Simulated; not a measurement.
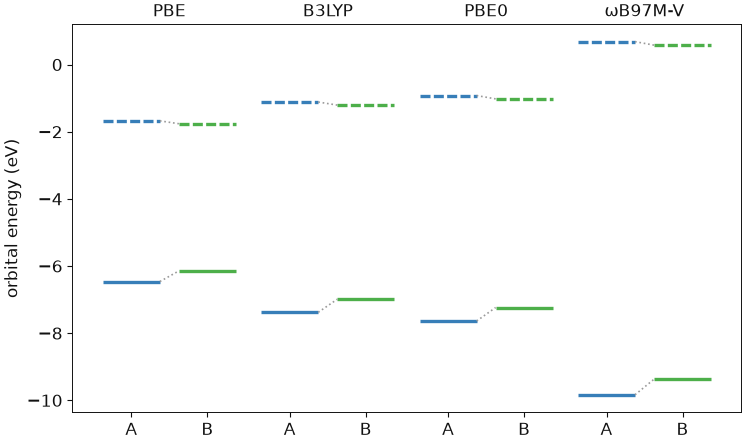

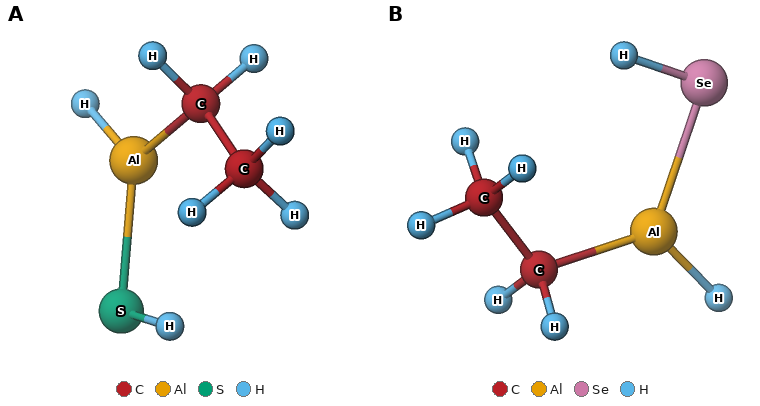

One change: A, C₂H₇AlS (SMILES C[CH2][AlH][SH]), becomes B, C₂H₇AlSe (SMILES C[CH2][AlH][SeH]). SH on Al is replaced by SeH. HOMO (solid) and LUMO (dashed) computed in def2-TZVPP at PBE0-D4/def2-TZVP geometries, both minima by their frequencies, gas phase. Empty levels above zero depend strongly on the basis.

### What does the change do to HOMO and LUMO?

PBE: the HOMO rises by 0.32 eV, the LUMO falls by 0.09 eV, and the separation goes from 4.79 to 4.38 eV. B3LYP: the HOMO rises by 0.39 eV, the LUMO falls by 0.09 eV, and the separation goes from 6.26 to 5.78 eV. PBE0: the HOMO rises by 0.40 eV, the LUMO falls by 0.10 eV, and the separation goes from 6.72 to 6.21 eV. ωB97M-V: the HOMO rises by 0.46 eV, the LUMO falls by 0.10 eV, and the separation goes from 10.52 to 9.95 eV.

### Do the functionals agree on the effect?

They agree on the direction for both levels; the HOMO shift lies between 0.32 and 0.46 eV and the LUMO shift between −0.10 and −0.09 eV, while the separations themselves differ by up to 5.7 eV between functionals.

Note: one conformer of each flexible molecule.
